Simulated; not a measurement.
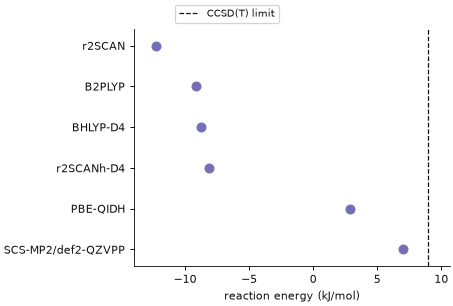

Electronic reaction energy of C₃H₈FN (NCCCF) + HF (F) → CH₄FN (NCF) + C₂H₅F (CCF) (SMILES in brackets) at several levels (functionals in def2-TZVPP unless a basis is named), isolated molecules at PBE0-D4 triple-zeta geometries, minima by their frequencies, no zero-point or thermal terms. The line is frozen-core CCSD(T) at the basis limit (MP2 extrapolated from triple and quadruple zeta, plus CCSD(T) less MP2 in a smaller set). B2PLYP and PBE-QIDH hold a correlation term that converges slowly with the basis, so part of the distance to the limit is basis error. No dispersion term is added to r2SCAN, B2PLYP and PBE-QIDH. The distance of SCS-MP2/def2-QZVPP to the limit includes basis error. The limit lies 4.2 kJ/mol from CCSD(T)/def2-TZVPP, so the line itself is uncertain by a part of that.

> What range do the values span, the line included?

From −12.3 kJ/mol (r2SCAN) to 9.0 kJ/mol (CCSD(T) limit).

> Give the values.

```csv
level,kJ/mol,less CCSD(T) limit
r2SCAN,−12.3,−21.3
B2PLYP,−9.1,−18.1
BHLYP-D4,−8.7,−17.7
r2SCANh-D4,−8.2,−17.1
PBE-QIDH,2.8,−6.1
SCS-MP2/def2-QZVPP,7.0,−1.9
CCSD(T) limit,9.0,0.0
```

Note: one conformer of each flexible molecule.
